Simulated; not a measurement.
# How the lattice of MoS₂ takes up heat

A single layer of MoS₂ with a hexagonal cell, 3.1 Å from its lowest to its highest nuclei, a = 3.141 Å in the plane. The phonons behind the curve were computed with PBEsol by linear response on a 6 × 6 × 1 mesh of wavevectors (a plane-wave cutoff of 420 eV and 12 × 12 × 1 k-points).

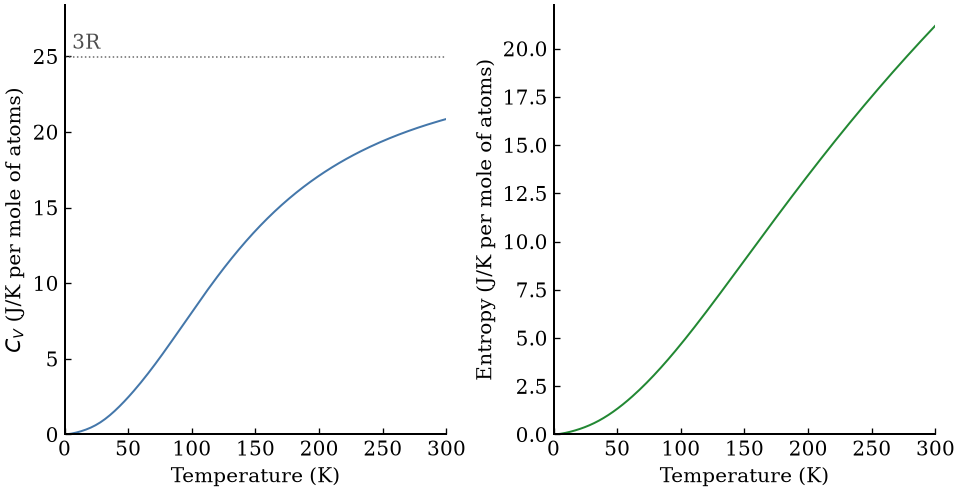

At 300 K the heat capacity is 20.9 J/K per mole of atoms, 84 % of the classical 3R = 24.9. It passes half of the classical value at 139 K. The highest phonon frequency is 472 cm⁻¹, which corresponds to 679 K: far below that temperature the stiffest modes are hardly excited. The vibrational entropy at 300 K is 21.3 J/K per mole of atoms. All of this is harmonic, at constant volume.

Measured cost: 6.5 min on 8 threads of Arm Neoverse N1, shared host (DFPT phonons, PBEsol, MoS2, 3 atoms, k-mesh 12×12×1, cutoff 420 eV, q-mesh 6×6×1).
